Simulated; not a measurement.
**Geometry relaxation, with input and output: PbSe (part 1 of 2)**

- system: PbSe (slab, 4 atoms in the cell)
- method: DFT PBE+D3(BJ), scalar-relativistic, plane waves, PAW, no spin polarisation

It belongs to a series of runs on one base structure; here: sheet relaxed with its cell in the plane. Figures and captions count atoms from 1; the log counts them from 0 in places.

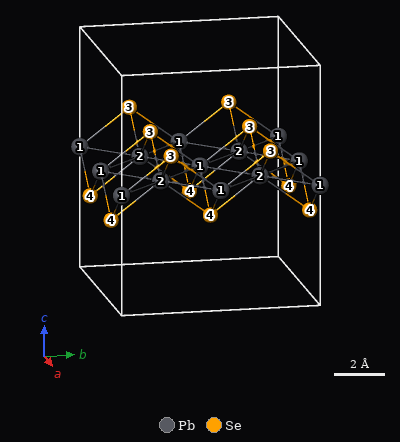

The input geometry (ball-and-stick view of the 2 × 2 repeat of the cell, with the vacuum cut short, seen slightly off an axis; atoms are numbered from 1 in the order of the input). Near neighbours in the crystal (not all of them lie inside the picture): Pb has 4 Pb at 2.93 Å and 4 Se at 2.59 Å; Se has 4 Pb at 2.59 Å.

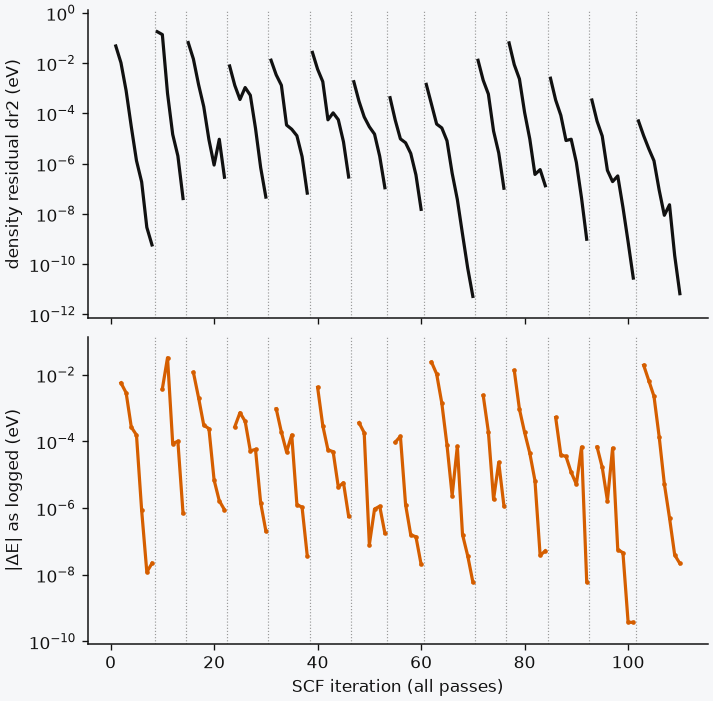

Convergence of the self-consistent field: density residual dr2 and size of the energy change against the SCF iteration. The dotted lines part the SCF passes of the relaxation: geometry steps, rejected trials and re-solves on a re-selected basis. The 14 passes take 6 to 10 iterations each, 110 in all.

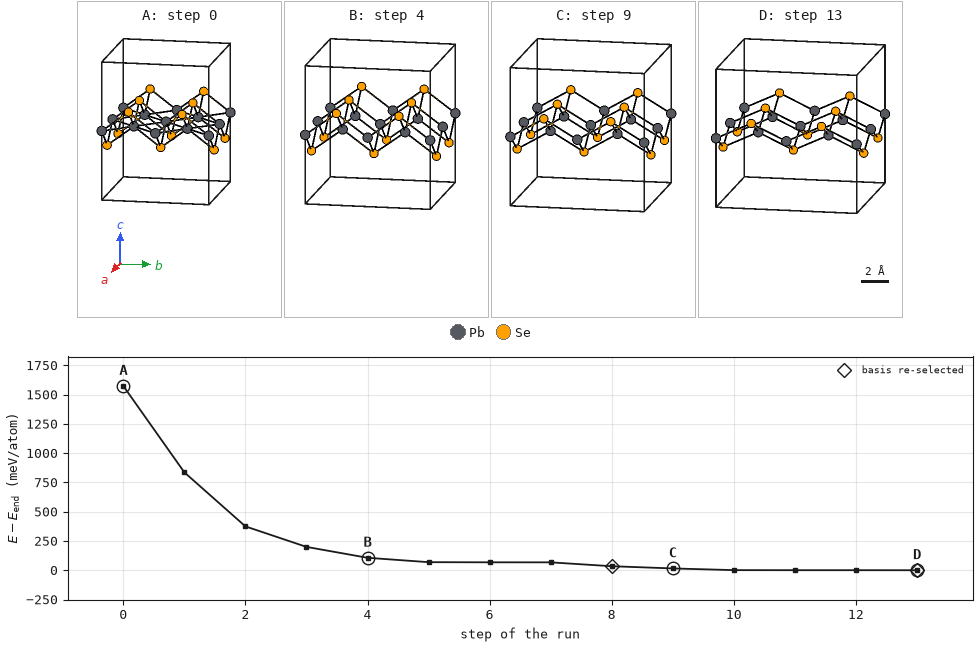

Frames of the relaxation (ball-and-stick view of the 2 × 2 repeat of the cell, with the vacuum cut short, seen slightly off an axis) above the curves, on which the letters mark them (the first geometry is step 0 here and step 1 in the log).

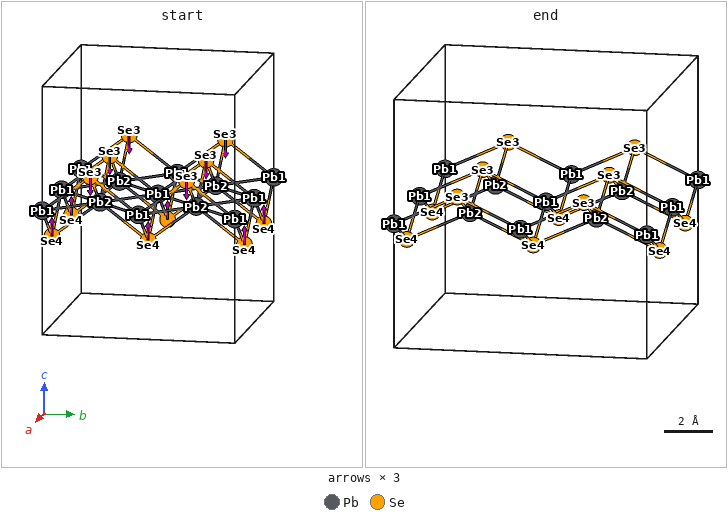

Before (left) and after (right) the relaxation, at one scale (ball-and-stick view of the 2 × 2 repeat of the cell, with the vacuum cut short, seen slightly off an axis). The pink arrows give the displacements (without the part carried along by the change of the cell), magnified 3 times. The largest moves relative to the cell, 0.28 Å, are those of Se3 and Se4. Pb stays in place. In the plane the drawn cell goes a 8.278 → 10.874 Å (+31.4 %), b 8.278 → 10.874 Å (+31.4 %). Among the contacts that change: Pb1–Pb2 2.927 → 3.844 Å, Pb1–Se3 2.587 → 3.001 Å. Bonds break: Pb1–Pb2 (2.93 → 3.84 Å). Among the angles that change: Pb1–Se3–Pb1 106.3° → 129.9°, Se3–Pb1–Se3 106.3° → 129.9°, Pb1–Se3–Pb2 68.9° → 79.7°. The energy falls by 1573 meV per atom in 11 geometry steps. Largest force component: 6.5 eV/Å at the start, 0.0041 eV/Å at the end. The basis was re-selected once at an unchanged geometry, which shifts the energy a little without any move. The energy change given includes the shifts at the re-selections in mid-walk, which come without any move. A last SCF at the same geometry on a re-selected plane-wave basis shifts the energy by −0.4 meV per atom. (Atoms are counted from 1 in the order of the input.)

The input and output of the run follow.

The input:
```yaml
crystal:
  lattice:
    - [4.1392, 0.0, 0.0]
    - [0.0, 4.1392, 0.0]
    - [0.0, 0.0, 21.104399836]
  atoms:
    - { symbol: Pb, position: [0.0, 0.0, 0.5] }
    - { symbol: Pb, position: [0.5, 0.5, 0.5] }
    - { symbol: Se, position: [0.0, 0.5, 0.5735486406] }
    - { symbol: Se, position: [0.5, 0.0, 0.4264513594] }
basis:
  ecutwfc: 420.0
  fft_grid_basis: typed
kpoints:
  mp_grid: { grid: [8, 8, 1] }
hamiltonian:
  xc: pbe
  dispersion: d3bj
  pseudopotentials: { kind: paw }
scf:
  occupations: { method: gaussian, width: 0.05 }
output:
  forces: true
  eigenvalues: true
  stress: true
efield:
  axis: 3
  dipole_correction: true
  ramp_width: 0.04
relax:
  adjacent_minimum: "off"
  f_tol: 0.02
  max_steps: 60
  cell: { fix: [c, alpha, beta], stress_tol: 0.05 }
```

Launch command:
```bash
dft run input.yaml --threads 1 --pin off --max-ram 2211MiB --backend cpu --events-out ev --progress --plain --runs-dir out
```

What the program printed:
```
Engine: dft, aarch64-unknown-linux-gnu
Pseudopotentials: kind: paw
Pseudopotential: Pb, paw, valence charge 14, recommended cutoff 420 eV (normal), Pb.paw
Pseudopotential: Se, paw, valence charge 16, recommended cutoff 420 eV (normal), Se.paw
Functional definition: PBE
  parameter kappa = 0.804
  parameter beta = 0.06672455060314922
  exchange = pbe_x(kappa = kappa, mu = beta*pi^2/3)
  correlation = pbe_c(beta = beta)
Crystal: 4 atoms, lattice volume = 361.581 Å³
Basis set: ecut = 420 eV, 7031 PW (Γ), exchange–correlation on 60×60×288 points (8 copies of the dense FFT grid, shifted against one another)
Bands: 36, of which v1, the nominal top of the filled ones, is band 30 counted from 1 (29 counted from 0)
Symmetry: 8 space group operations
k-points: 15 of 64
Non-local potential: Pb, projectors of the file, l = 0: 2, l = 1: 2, l = 2: 2, l = 3: 2
Non-local potential: Se, projectors of the file, l = 0: 2, l = 1: 2, l = 2: 3, l = 3: 1
PAW form: soft (Blöchl's): semilocal exchange-correlation on the pseudo side does not see the compensation charge
PAW one-centre angular grid: Pb, 590 points (default); XC on 64 Gauss nodes
PAW one-centre angular grid: Se, 590 points (default); XC on 64 Gauss nodes
Initial density: superposition of atomic densities (neutral atoms: chi_scale 0, normalization atom), corrected by the library's trained network
Initial wavefunctions: pseudopotential atomic-orbital guess
Functional: x = pbe(κ = 0.804, μ = 0.2195149727645171), c = pbe(β = 0.06672455060314922)
SCF iter   1: F=—  HF=-34746.377845 eV  |F-HF|=—  |Δ(HF+E_count)|=         —  Δρ=3.52e-3  dr2=4.82e-2  ethr=1.77e-3  p=0.000 e·Å  D=6.70e-15 V/Å  ΔV_dip=-0.00 eV  dr2_dipole=1.45e-8  V_vac-E_F(+/−)=4.11/4.11 eV  ⟨swp⟩=11.9  Hψ=3209  notcnv=0
efield: sawtooth ramp at fractional position 0.9800 (placed from the atoms, in the widest stretch of the axis that holds none; the zero of the levels goes with the place), width 0.0400; the density the first Hamiltonian is built on has a dipole p = 0.000 e·Å; the dipole correction subtracts the counter field D = 6.70e-15 V/Å, which shifts the + side's vacuum level by -0.00 eV against the − side's; the planar-averaged density in the ramp window peaks in size at 1.3e-5 e/Å³
preconditioner: auto → LDOS  [insulator: Δε(μ)=0.136 eV  Ē_g=15.528 eV  σ=0.050 eV  W_gap=0.87  n_scr=48 (ndim 8)  ℏωp=12.4 eV  f_vac=0.705  D(μ)=1.63/eV (n_scr^D=6)  ε∞_Penn≈1.6  β→1.0]
SCF iter   2: F=—  HF=-34746.372133 eV  |F-HF|=—  |Δ(HF+E_count)|=   5.71e-3  Δρ=1.86e-3  dr2=1.04e-2  ethr=8.03e-5  p=0.000 e·Å  D=1.06e-5 V/Å  ΔV_dip=-0.00 eV  dr2_dipole=1.91e-8  V_vac-E_F(+/−)=4.23/4.23 eV  ⟨swp⟩=3.1  Hψ=1081  notcnv=0  defer=24
SCF iter   3: F=—  HF=-34746.369256 eV  |F-HF|=—  |Δ(HF+E_count)|=   2.88e-3  Δρ=4.37e-4  dr2=8.01e-4  ethr=1.73e-5  p=0.000 e·Å  D=1.13e-6 V/Å  ΔV_dip=-0.00 eV  dr2_dipole=1.75e-10  V_vac-E_F(+/−)=4.23/4.23 eV  ⟨swp⟩=3.2  Hψ=1159  notcnv=0  defer=24
SCF iter   4: F=—  HF=-34746.368988 eV  |F-HF|=—  |Δ(HF+E_count)|=   2.69e-4  Δρ=8.35e-5  dr2=2.94e-5  ethr=1.33e-6  p=0.000 e·Å  D=1.92e-6 V/Å  ΔV_dip=-0.00 eV  dr2_dipole=1.05e-9  V_vac-E_F(+/−)=4.22/4.22 eV  ⟨swp⟩=2.7  Hψ=974  notcnv=0  defer=24
SCF iter   5: F=—  HF=-34746.369144 eV  |F-HF|=—  |Δ(HF+E_count)|=   1.56e-4  Δρ=1.64e-5  dr2=1.32e-6  ethr=4.91e-8  p=0.000 e·Å  D=3.78e-7 V/Å  ΔV_dip=-0.00 eV  dr2_dipole=1.87e-11  V_vac-E_F(+/−)=4.22/4.22 eV  ⟨swp⟩=2.5  Hψ=764  notcnv=0  defer=24
SCF iter   6: F=—  HF=-34746.369145 eV  |F-HF|=—  |Δ(HF+E_count)|=   8.62e-7  Δρ=5.70e-6  dr2=1.87e-7  ethr=1.67e-10  p=0.000 e·Å  D=4.06e-7 V/Å  ΔV_dip=-0.00 eV  dr2_dipole=2.30e-10  V_vac-E_F(+/−)=4.22/4.22 eV  ⟨swp⟩=15.2  Hψ=3340  notcnv=0
iter 7 did not close the SCF: its close was put off until two iterations running show no level that it waits for move by more than its bar (scf_convergence_deferred on its scf_iter line)
SCF iter   7: F=-34746.369145 eV  HF=-34746.369145 eV  |F-HF|=2.25e-8  |Δ(HF+E_count)|=   1.21e-8  Δρ=9.40e-7  dr2=2.91e-9  ethr=1.67e-10  p=0.000 e·Å  D=1.08e-7 V/Å  ΔV_dip=-0.00 eV  dr2_dipole=6.19e-12  V_vac-E_F(+/−)=4.22/4.22 eV  ⟨swp⟩=7.3  Hψ=2202  notcnv=0
SCF iter   8: F=-34746.369145 eV  HF=-34746.369145 eV  |F-HF|=7.20e-10  |Δ(HF+E_count)|=   2.20e-8  Δρ=2.72e-7  dr2=5.82e-10  ethr=4.85e-12  p=0.000 e·Å  D=5.40e-8 V/Å  ΔV_dip=-0.00 eV  dr2_dipole=2.64e-11  V_vac-E_F(+/−)=4.22/4.22 eV  ⟨swp⟩=3.3  Hψ=2001  notcnv=0
SCF 1 converged in 8 iterations: F = -34746.369145 eV  dr2 = 5.82e-10
  greatest PAW one-centre occupation: 1.000 electrons in one spin orbital (limit 2), on the Se atom at site 3 (counted from 0), in its partial waves of l = 2
relax step   1: F+E_penalty+E_count = -34746.36914503 eV  Δ(F+E_penalty+E_count) = +0.000e0 eV  max|allowed force component| = 6.483e0 eV/Å  Δτ_max = 0.0000 Å  P = +12.325 GPa  Ω = 361.581 Å³  fix = [c, alpha, beta]  reactions: c +8.914 GPa  (8 SCF iters, dr2 threshold 1.00e-7 eV, accepted)
Crystal: 4 atoms, lattice volume = 376.933 Å³
Basis set: ecut = 420 eV, 7243 PW (Γ), exchange–correlation on 60×60×288 points (8 copies of the dense FFT grid, shifted against one another)
Initial density: handed on by an earlier stage of this run
Initial wavefunctions: those handed on with the density
iter 1 solved again at ethr=3.05e-4 eV; its pass at ethr=3.10e-3 eV (dr2=1.83e-1 eV) is discarded
SCF iter   1: F=—  HF=-34749.356611 eV  |F-HF|=—  |Δ(HF+E_count)|=         —  Δρ=3.69e-3  dr2=1.79e-1  ethr=3.05e-4  p=0.000 e·Å  D=5.40e-8 V/Å  ΔV_dip=-0.00 eV  dr2_dipole=3.02e-11  V_vac-E_F(+/−)=4.60/4.60 eV  ⟨swp⟩=1.3  Hψ=3328  notcnv=0
efield: sawtooth ramp at fractional position 0.9800 (handed on by an earlier solve), width 0.0400; the density the first Hamiltonian is built on has a dipole p = 0.000 e·Å; the dipole correction subtracts the counter field D = 5.40e-8 V/Å, which shifts the + side's vacuum level by -0.00 eV against the − side's; the planar-averaged density in the ramp window peaks in size at 4.4e-6 e/Å³
preconditioner: auto → LDOS  [insulator: Δε(μ)=0.505 eV  Ē_g=14.894 eV  σ=0.050 eV  W_gap=0.70  n_scr=48 (ndim 8)  ℏωp=12.1 eV  f_vac=0.696  D(μ)=1.22/eV (n_scr^D=4)  ε∞_Penn≈1.7  β→1.0]
SCF iter   2: F=—  HF=-34749.352821 eV  |F-HF|=—  |Δ(HF+E_count)|=   3.79e-3  Δρ=3.03e-3  dr2=1.37e-1  ethr=2.99e-4  p=-0.000 e·Å  D=-2.06e-7 V/Å  ΔV_dip=0.00 eV  dr2_dipole=6.85e-11  V_vac-E_F(+/−)=4.94/4.94 eV  ⟨swp⟩=4.1  Hψ=915  notcnv=0
SCF iter   3: F=—  HF=-34749.320313 eV  |F-HF|=—  |Δ(HF+E_count)|=   3.25e-2  Δρ=3.38e-4  dr2=6.26e-4  ethr=2.28e-4  p=0.000 e·Å  D=3.90e-8 V/Å  ΔV_dip=-0.00 eV  dr2_dipole=1.24e-12  V_vac-E_F(+/−)=4.78/4.78 eV  ⟨swp⟩=3.1  Hψ=826  notcnv=0  defer=13
SCF iter   4: F=—  HF=-34749.320399 eV  |F-HF|=—  |Δ(HF+E_count)|=   8.65e-5  Δρ=7.99e-5  dr2=1.46e-5  ethr=1.04e-6  p=-0.000 e·Å  D=-1.65e-8 V/Å  ΔV_dip=0.00 eV  dr2_dipole=2.90e-17  V_vac-E_F(+/−)=4.78/4.78 eV  ⟨swp⟩=3.3  Hψ=1128  notcnv=0  defer=13
SCF iter   5: F=—  HF=-34749.320500 eV  |F-HF|=—  |Δ(HF+E_count)|=   1.01e-4  Δρ=2.61e-5  dr2=2.03e-6  ethr=2.43e-8  p=-0.000 e·Å  D=-4.11e-8 V/Å  ΔV_dip=0.00 eV  dr2_dipole=1.11e-13  V_vac-E_F(+/−)=4.78/4.78 eV  ⟨swp⟩=2.1  Hψ=977  notcnv=0  defer=13
SCF iter   6: F=-34749.320500 eV  HF=-34749.320500 eV  |F-HF|=1.09e-7  |Δ(HF+E_count)|=   6.92e-7  Δρ=4.49e-6  dr2=4.09e-8  ethr=6.67e-10  p=-0.000 e·Å  D=-1.06e-8 V/Å  ΔV_dip=0.00 eV  dr2_dipole=1.95e-14  V_vac-E_F(+/−)=4.78/4.78 eV  ⟨swp⟩=12.5  Hψ=2988  notcnv=0
SCF 2 converged in 6 iterations: F = -34749.320500 eV  dr2 = 4.09e-8
relax step   2: F+E_penalty+E_count = -34749.32049976 eV  Δ(F+E_penalty+E_count) = -2.951e0 eV  max|allowed force component| = 3.377e0 eV/Å  Δτ_max = 0.1950 Å  P = +7.211 GPa  Ω = 376.933 Å³  energy of the carried Pulay correction = -6.173e-4 eV  fix = [c, alpha, beta]  reactions: c +5.013 GPa  (6 SCF iters, dr2 threshold 4.00e-7 eV, accepted)
[... from here on the SCF iterations and repeated set-up lines of each step are left out, up to the last step ...]
SCF 3 converged in 8 iterations: F = -34751.165534 eV  dr2 = 2.88e-7
relax step   3: F+E_penalty+E_count = -34751.16553446 eV  Δ(F+E_penalty+E_count) = -1.845e0 eV  max|allowed force component| = 1.031e0 eV/Å  Δτ_max = 0.1129 Å  P = +3.142 GPa  Ω = 413.746 Å³  energy of the carried Pulay correction = -1.968e-3 eV  fix = [c, alpha, beta]  reactions: c +1.485 GPa  (8 SCF iters, dr2 threshold 4.00e-7 eV, accepted)
SCF 4 converged in 8 iterations: F = -34751.866158 eV  dr2 = 4.66e-8
relax step   4: F+E_penalty+E_count = -34751.86615760 eV  Δ(F+E_penalty+E_count) = -7.006e-1 eV  max|allowed force component| = 2.279e-1 eV/Å  Δτ_max = 0.0196 Å  P = +1.506 GPa  Ω = 452.645 Å³  energy of the carried Pulay correction = -3.227e-3 eV  fix = [c, alpha, beta]  reactions: c +0.293 GPa  (8 SCF iters, dr2 threshold 4.00e-7 eV, accepted)
SCF 5 converged in 8 iterations: F = -34752.237995 eV  dr2 = 6.72e-8
relax step   5: F+E_penalty+E_count = -34752.23799514 eV  Δ(F+E_penalty+E_count) = -3.718e-1 eV  max|allowed force component| = 6.971e-2 eV/Å  Δτ_max = 0.0790 Å  P = +0.608 GPa  Ω = 493.008 Å³  energy of the carried Pulay correction = -4.383e-3 eV  fix = [c, alpha, beta]  reactions: c -0.104 GPa  (8 SCF iters, dr2 threshold 4.00e-7 eV, accepted)
SCF 6 converged in 8 iterations: F = -34752.388000 eV  dr2 = 2.93e-7
relax step   6: F+E_penalty+E_count = -34752.38800009 eV  Δ(F+E_penalty+E_count) = -1.500e-1 eV  max|allowed force component| = 1.323e-1 eV/Å  Δτ_max = 0.1216 Å  P = -0.084 GPa  Ω = 535.036 Å³  energy of the carried Pulay correction = -5.454e-3 eV  fix = [c, alpha, beta]  reactions: c -0.209 GPa  (8 SCF iters, dr2 threshold 4.00e-7 eV, accepted)
SCF 7 converged in 7 iterations: F = -34752.392750 eV  dr2 = 1.10e-7
relax step   7: F+E_penalty+E_count = -34752.39275025 eV  Δ(F+E_penalty+E_count) = -4.750e-3 eV  max|allowed force component| = 6.884e-2 eV/Å  Δτ_max = 0.0323 Å  P = -0.104 GPa  Ω = 540.233 Å³  energy of the carried Pulay correction = -5.578e-3 eV  fix = [c, alpha, beta]  reactions: c -0.156 GPa  (7 SCF iters, dr2 threshold 4.00e-7 eV, accepted)
SCF 8 converged in 7 iterations: F = -34752.393898 eV  dr2 = 1.52e-8
relax step   8: F+E_penalty+E_count = -34752.39389776 eV  Δ(F+E_penalty+E_count) = -1.148e-3 eV  max|allowed force component| = 7.929e-4 eV/Å  Δτ_max = 0.0147 Å  P = -0.024 GPa  Ω = 539.736 Å³  energy of the carried Pulay correction = -5.567e-3 eV  fix = [c, alpha, beta]  reactions: c -0.090 GPa  (7 SCF iters, dr2 threshold 2.96e-7 eV, accepted)
SCF 9 converged in 10 iterations: F = -34752.526206 eV  dr2 = 5.21e-12
relax step   9: F+E_penalty+E_count = -34752.52620611 eV  Δ(F+E_penalty+E_count) = -1.323e-1 eV  max|allowed force component| = 4.290e-3 eV/Å  Δτ_max = 0.0000 Å  P = +0.403 GPa  Ω = 539.736 Å³  fix = [c, alpha, beta]  reactions: c -0.005 GPa  stress off target by 6.07e-1 GPa on what of the cell is left free  SCF on the basis re-selected at this cell (its energy is not comparable with the rows above)  (10 SCF iters)
SCF 10 converged in 6 iterations: F = -34752.601888 eV  dr2 = 1.05e-7
relax step  10: F+E_penalty+E_count = -34752.60188841 eV  Δ(F+E_penalty+E_count) = -7.568e-2 eV  max|allowed force component| = 3.397e-2 eV/Å  Δτ_max = 0.0821 Å  P = +0.211 GPa  Ω = 564.883 Å³  energy of the carried Pulay correction = -5.238e-4 eV  fix = [c, alpha, beta]  reactions: c -0.030 GPa  (6 SCF iters, dr2 threshold 4.00e-7 eV, accepted)
SCF 11 converged in 8 iterations: F = -34752.659858 eV  dr2 = 1.32e-7
relax step  11: F+E_penalty+E_count = -34752.65985845 eV  Δ(F+E_penalty+E_count) = -5.797e-2 eV  max|allowed force component| = 3.039e-3 eV/Å  Δτ_max = 0.1884 Å  P = +0.037 GPa  Ω = 610.981 Å³  energy of the carried Pulay correction = -1.389e-3 eV  fix = [c, alpha, beta]  reactions: c -0.003 GPa  (8 SCF iters, dr2 threshold 2.75e-7 eV, accepted)
SCF 12 converged in 8 iterations: F = -34752.661888 eV  dr2 = 9.81e-10
```

Cost: the run behind this (4 atoms in its input) took 10 min on one thread of Arm Neoverse N1, with a peak memory of 0.74 GiB. The host was shared, so the time is rough. The program was a development build.
